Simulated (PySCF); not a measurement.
# C₄H₃F₃O₂: a changed input and its effect

System: C₄H₃F₃O₂, SMILES C=C(C(=O)O)C(F)(F)F.
Method of run 1: GIAO KT2/pcSseg-1 NMR shielding, non-relativistic, gas phase (PySCF 2.14.0).

The geometry comes from this level: GFN2-xTB. Text and figures count atoms from 1; the logs count them from 0 in places.

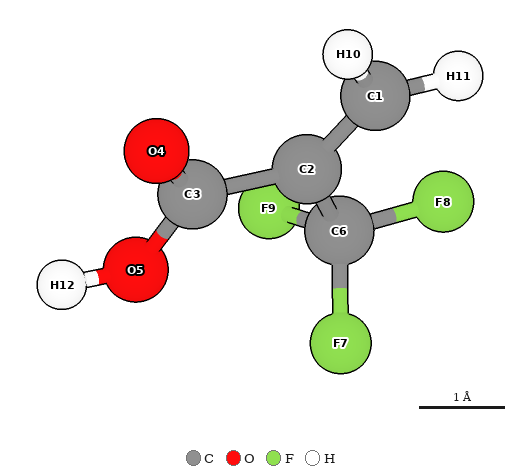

Fig. 1: The structure (ball-and-stick view, seen at a tilt; atoms are numbered from 1 in the order of the input). Bond lengths as drawn: C–C 1.33 to 1.51 Å, C–F 1.34 Å, C–H 1.08 Å, C–O 1.20 to 1.33 Å and H–O 0.97 Å.

Input file, run 1:
```
{"job": {"kind": "nmr", "xc": "KT2", "basis": "pcSseg-1", "pop": false}, "charge": 0, "multiplicity": 1}
C     -0.723283     1.494142     0.396001
C     -0.179468     0.326248     0.074441
C      1.265185     0.055437     0.350882
O      2.000554     0.851678     0.866900
O      1.636554    -1.159275    -0.037795
C     -0.970598    -0.780142    -0.579194
F     -0.482147    -1.116871    -1.780378
F     -2.250537    -0.429535    -0.778167
F     -0.997663    -1.895999     0.161578
H     -0.109624     2.248551     0.860416
H     -1.759590     1.719781     0.210448
H      2.575410    -1.316760     0.150759
```

The first line tells a small driver script what to run in PySCF; the rest is the geometry in Å.

Launched with:
```bash
OMP_NUM_THREADS=1 python <driver script> task.json out
```

Hardware: 1 CPU thread, shared host.

Output (run 1):
```
coarse grid: 11640 points
cycle   1  E = -612.3062834418  dE =  1.703e+00  |g| = 1.491e+00  |ddm| = 3.326e+00
cycle   2  E = -610.8072573036  dE =  1.499e+00  |g| = 3.169e+00  |ddm| = 4.641e+00
cycle   3  E = -612.5630647901  dE = -1.756e+00  |g| = 7.475e-01  |ddm| = 4.084e+00
cycle   4  E = -612.6707062322  dE = -1.076e-01  |g| = 2.169e-01  |ddm| = 7.190e-01
cycle   5  E = -612.6779631570  dE = -7.257e-03  |g| = 8.012e-02  |ddm| = 1.856e-01
cycle   6  E = -612.6794751115  dE = -1.512e-03  |g| = 1.799e-02  |ddm| = 7.921e-02
cycle   7  E = -612.6795353439  dE = -6.023e-05  |g| = 7.163e-03  |ddm| = 1.801e-02
cycle   8  E = -612.6795440070  dE = -8.663e-06  |g| = 2.203e-03  |ddm| = 6.924e-03
final grid: 118176 points
cycle   9  E = -612.8911896887  dE = -2.685e-04  |g| = 4.054e-02  |ddm| = 7.086e-02
cycle  10  E = -612.8906552138  dE =  5.345e-04  |g| = 7.114e-02  |ddm| = 6.744e-02
cycle  11  E = -612.8914265979  dE = -7.714e-04  |g| = 7.921e-03  |ddm| = 4.649e-02
cycle  12  E = -612.8914378731  dE = -1.128e-05  |g| = 2.287e-03  |ddm| = 8.446e-03
cycle  13  E = -612.8914388704  dE = -9.974e-07  |g| = 5.187e-04  |ddm| = 1.804e-03
cycle  14  E = -612.8914389190  dE = -4.861e-08  |g| = 1.618e-04  |ddm| = 5.467e-04
cycle  15  E = -612.8914389235  dE = -4.490e-09  |g| = 5.316e-05  |ddm| = 1.426e-04
cycle  16  E = -612.8914389241  dE = -5.409e-10  |g| = 1.852e-05  |ddm| = 5.688e-05
converged SCF energy = -612.8914389241

GIAO shielding tensors (ppm)
atom      isotropic    diamagn.    paramagn.     s11        s22        s33       span
  0 C       54.705     250.410    -195.704    -51.504     42.239    173.381    224.884
  1 C       55.292     266.011    -210.719    -37.719     76.217    127.377    165.097
  2 C       30.360     245.509    -215.149    -61.949     74.534     78.496    140.445
  3 O      -53.006     403.205    -456.211   -242.167   -181.092    264.241    506.408
  4 O      125.280     392.286    -267.005     -5.185    151.528    229.498    234.682
  5 C       54.916     239.723    -184.806     44.845     55.749     64.155     19.309
  6 F      231.312     474.740    -243.429    152.740    226.072    315.124    162.384
  7 F      250.445     474.182    -223.737    172.606    238.440    340.288    167.682
  8 F      231.432     474.783    -243.351    152.903    226.265    315.127    162.224
  9 H       24.681      30.060      -5.379     22.293     23.569     28.181      5.888
 10 H       25.107      29.771      -4.665     21.843     23.918     29.560      7.718
 11 H       25.268      29.477      -4.209     20.234     22.434     33.134     12.900
```

For run 2 the input was changed thus:
```diff
-C     -0.723283     1.494142     0.396001
-C     -0.179468     0.326248     0.074441
-C      1.265185     0.055437     0.350882
-O      2.000554     0.851678     0.866900
-O      1.636554    -1.159275    -0.037795
-C     -0.970598    -0.780142    -0.579194
-F     -0.482147    -1.116871    -1.780378
-F     -2.250537    -0.429535    -0.778167
-F     -0.997663    -1.895999     0.161578
-H     -0.109624     2.248551     0.860416
-H     -1.759590     1.719781     0.210448
-H      2.575410    -1.316760     0.150759
+C     -2.327993    -0.305652     2.446268
+C     -1.879967    -0.639651     1.231785
+C     -0.699189     0.002105     0.668573
+O     -0.002303     0.791645     1.260966
+O     -0.467483    -0.336821    -0.604532
+C     -2.580843    -1.707425     0.466146
+F     -3.166074    -1.184440    -0.591913
+F     -3.555708    -2.262746     1.170797
+F     -1.765102    -2.700417     0.142396
+H     -1.745882     0.410065     3.032632
+H     -3.174001    -0.802051     2.932686
+H      0.460416    -0.089928    -0.826342
```

Predict how the results change.

With the same method and basis, run 2 lies 3.1 kcal/mol higher. The HOMO goes from −7.16 to −7.09 eV. The LUMO goes from −3.00 to −3.11 eV. The dipole moment goes from 0.81 to 0.67 D. Of all shieldings, the largest change is that of O4, by −19.2 ppm. The SCF takes 18 iterations against 16.

Output (run 2):
```
coarse grid: 11640 points
cycle   1  E = -612.3145175087  dE =  1.773e+00  |g| = 1.475e+00  |ddm| = 3.338e+00
cycle   2  E = -610.0441465030  dE =  2.270e+00  |g| = 3.422e+00  |ddm| = 4.525e+00
cycle   3  E = -612.4506238617  dE = -2.406e+00  |g| = 9.941e-01  |ddm| = 4.088e+00
cycle   4  E = -612.6697676369  dE = -2.191e-01  |g| = 2.096e-01  |ddm| = 9.406e-01
cycle   5  E = -612.6707922545  dE = -1.025e-03  |g| = 1.831e-01  |ddm| = 2.814e-01
cycle   6  E = -612.6777938382  dE = -7.002e-03  |g| = 3.156e-02  |ddm| = 1.609e-01
cycle   7  E = -612.6779874051  dE = -1.936e-04  |g| = 1.457e-02  |ddm| = 3.534e-02
cycle   8  E = -612.6780295105  dE = -4.211e-05  |g| = 5.915e-03  |ddm| = 1.514e-02
cycle   9  E = -612.6780379232  dE = -8.413e-06  |g| = 1.898e-03  |ddm| = 7.167e-03
final grid: 118176 points
cycle  10  E = -612.8861656588  dE = -2.341e-04  |g| = 4.216e-02  |ddm| = 7.319e-02
cycle  11  E = -612.8856108077  dE =  5.549e-04  |g| = 7.265e-02  |ddm| = 7.227e-02
cycle  12  E = -612.8864166005  dE = -8.058e-04  |g| = 9.651e-03  |ddm| = 4.999e-02
cycle  13  E = -612.8864340676  dE = -1.747e-05  |g| = 2.183e-03  |ddm| = 9.712e-03
cycle  14  E = -612.8864349557  dE = -8.881e-07  |g| = 5.392e-04  |ddm| = 1.735e-03
cycle  15  E = -612.8864350041  dE = -4.842e-08  |g| = 2.316e-04  |ddm| = 6.708e-04
cycle  16  E = -612.8864350159  dE = -1.185e-08  |g| = 7.273e-05  |ddm| = 2.368e-04
cycle  17  E = -612.8864350171  dE = -1.161e-09  |g| = 3.082e-05  |ddm| = 8.063e-05
cycle  18  E = -612.8864350173  dE = -2.235e-10  |g| = 3.888e-06  |ddm| = 2.670e-05
converged SCF energy = -612.8864350173

GIAO shielding tensors (ppm)
atom      isotropic    diamagn.    paramagn.     s11        s22        s33       span
  0 C       48.383     245.546    -197.163    -57.806     35.022    167.932    225.737
  1 C       56.827     265.771    -208.943    -41.854     77.795    134.541    176.395
  2 C       28.022     250.007    -221.985    -63.450     70.019     77.497    140.947
  3 O      -72.238     406.271    -478.509   -266.363   -207.423    257.073    523.436
  4 O      117.341     397.232    -279.891    -14.296    139.434    226.884    241.180
  5 C       60.146     240.043    -179.897     48.148     59.323     72.968     24.820
  6 F      243.315     475.636    -232.321    169.443    247.077    313.424    143.981
  7 F      254.769     466.746    -211.977    187.157    241.996    335.155    147.997
  8 F      246.359     477.692    -231.332    175.094    244.847    319.137    144.043
  9 H       24.365      29.536      -5.170     21.936     23.173     27.988      6.052
 10 H       24.545      26.209      -1.665     21.156     23.297     29.181      8.025
 11 H       25.005      33.691      -8.686     20.223     22.358     32.432     12.209
```

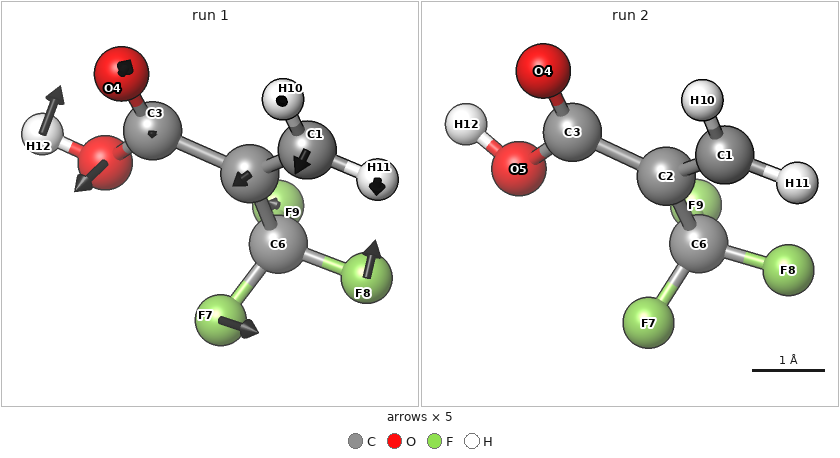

Fig. 2: The two input geometries at one scale (ball-and-stick view, seen at a tilt). The black arrows on the first give the shifts of the atoms after the best rigid fit, magnified 5 times. The largest moves after the best rigid fit, 0.15 Å, are those of F7 and H12. By element the largest moves are H 0.15 Å, F 0.15 Å, O 0.14 Å, C 0.08 Å. Among the contacts that change: C2–C3 1.496 → 1.457 Å, C6–F7 1.340 → 1.317 Å, C2–C6 1.509 → 1.489 Å, C1–H10 1.078 → 1.093 Å.

The two runs side by side:

| quantity | run 1 | run 2 |
| --- | --- | --- |
| outcome | converged | converged |
| total energy (hartree) | −612.891439 | −612.886435 |
| HOMO (eV) | −7.16 | −7.09 |
| LUMO (eV) | −3.00 | −3.11 |
| dipole moment (D) | 0.81 | 0.67 |
| shielding of C1 (ppm) | 54.7 | 48.4 |
| shielding of O4 (ppm) | −53.0 | −72.2 |
| shielding of O5 (ppm) | 125.3 | 117.3 |
| shielding of C6 (ppm) | 54.9 | 60.1 |
| shielding of F7 (ppm) | 231.3 | 243.3 |
| shielding of F8 (ppm) | 250.4 | 254.8 |
| shielding of F9 (ppm) | 231.4 | 246.4 |
| SCF iterations | 16 | 18 |
| basis functions | 168 | 168 |
| wall time (shared host) | 30 s | 33 s |

Hardware for the timed runs behind this: one thread of Intel Xeon at 2.8 GHz. The machines were shared with other jobs.
